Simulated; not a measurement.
# 1T-SbSI bilayer, AB: gap against applied field, fitted and tested on a withheld row

System: 1T-SbSI bilayer, AB, 2 I, 2 Sb and 2 S in the cell. Cell as run: a = 4.022, b = 4.022, c = 28.067 Å, angles 90.0, 90.0, 120.0°, 6 atoms. From the study “1T-SbSI bilayer (AB) in a perpendicular field”.

Method: plane-wave DFT, PBE-D3(BJ), built-in PAW; response to a field along the normal, atoms held. The program's warnings: xc potential rough in thin density. Semilocal functionals give gaps that are too small, and excitons are not included. The field series itself is without spin-orbit coupling.

The smaller of the gaps on the path and on the k-mesh, counted as 0 under 0.03 eV.

Results; the value marked ? is withheld:

| applied field (V/Å) | gap (eV) |
| --- | --- |
| -0.05 | 1.3343 |
| 0 | 1.2811 |
| 0.05 | 1.2276 |
| 0.1 | ? |
| 0.2 | 1.0665 |
| 0.3 | 0.9594 |

**Question.** Fit the rows given and predict the gap at applied field = 0.1 V/Å.

**Law.** A field shifts band edges to first order where they sit on different layers and to second order through mixing, so the gap is fitted as a parabola in the field. In symbols, E_g = c0 + c1 F + c2 F², with gap in eV.

**Fit.** Least squares on 5 rows gives c0 = 1.28098, c1 = -1.06968 and c2 = -0.0084926.

| applied field (V/Å) | computed | fit | computed − fit |
| --- | --- | --- | --- |
| -0.05 | 1.3343 | 1.33444 | -0.00014 |
| 0 | 1.2811 | 1.28098 | 0.00012 |
| 0.05 | 1.2276 | 1.22747 | 0.00013 |
| 0.2 | 1.0665 | 1.06670 | -0.00020 |
| 0.3 | 0.9594 | 0.95931 | 0.00009 |

The linear term is -1.07 eV per V/Å and the quadratic one -0.00849 eV per (V/Å)².

**Prediction.** At applied field = 0.1 V/Å the law predicts 1.17393 eV. The computed value is 1.1739 eV, within one unit of its last digit of the prediction. The row lies between fitted rows, so this is an interpolation. The miss is of the size of the rounding of the printed values.

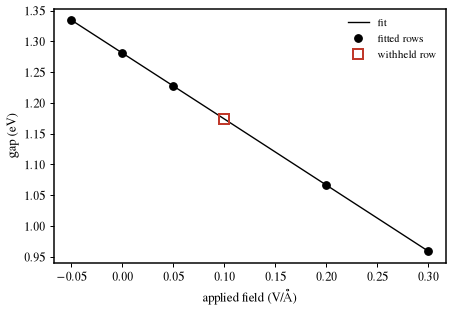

The rows, the fitted law and the withheld row.

Measured cost of this study's runs, whether or not they are used above (PBE-D3(BJ), SbSI, 6 atoms, k-mesh 12×12×1, cutoff 420 eV), all on 4 threads of Intel Xeon Platinum 8259CL at 2.50GHz (Skylake/Cascade Lake), shared host:

| run | runs | wall time |
| --- | --- | --- |
| SCF, bands and DOS | 2 | 30 to 32 s each |
| SCF and bands | 4 | 19 to 20 s each |

[Hosts, paths, dates, database ids (printed as entryN), source tags and the programs' standing remarks are cut or masked in the printed files.]

[Maps of the electrostatic potential energy from the program leave out the sawtooth potential of an applied field or a dipole correction, so their vacuum need not be flat; planar profiles and work functions include it.]
